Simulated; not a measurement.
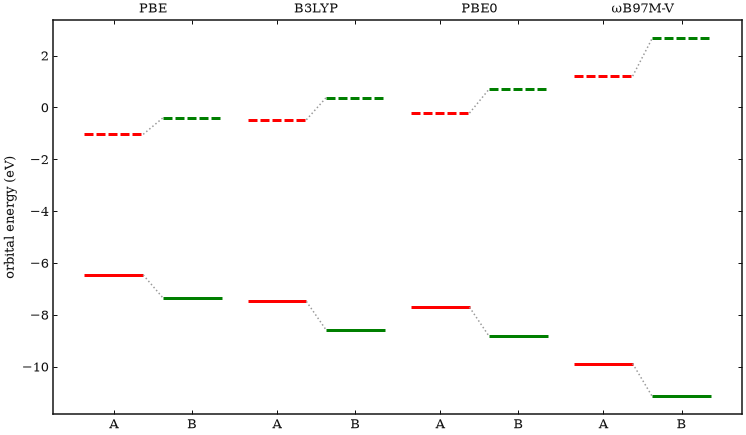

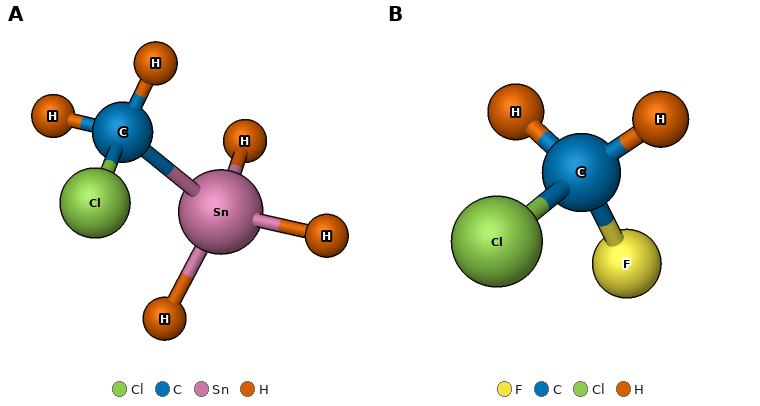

One change: A, CH₅ClSn (SMILES Cl[CH2][SnH3]), becomes B, CH₂ClF (SMILES FCCl). SnH₃ on C is replaced by F. HOMO (solid) and LUMO (dashed) computed in def2-TZVPP at PBE0-D4/def2-TZVP geometries, both minima by their frequencies, gas phase. Empty levels above zero depend strongly on the basis.

Q: What does the change do to HOMO and LUMO?

A: PBE: the HOMO falls by 0.88 eV, the LUMO rises by 0.63 eV, and the separation goes from 5.42 to 6.93 eV. B3LYP: the HOMO falls by 1.09 eV, the LUMO rises by 0.85 eV, and the separation goes from 7.00 to 8.94 eV. PBE0: the HOMO falls by 1.12 eV, the LUMO rises by 0.92 eV, and the separation goes from 7.49 to 9.53 eV. ωB97M-V: the HOMO falls by 1.27 eV, the LUMO rises by 1.46 eV, and the separation goes from 11.09 to 13.82 eV.

Q: Do the functionals agree on the effect?

A: They agree on the direction for both levels; the HOMO shift lies between −1.27 and −0.88 eV and the LUMO shift between 0.63 and 1.46 eV, while the separations themselves differ by up to 6.9 eV between functionals.

Known limits of this run: core potentials past krypton; spin-orbit coupling is left out, and with Sn it can shift these values.
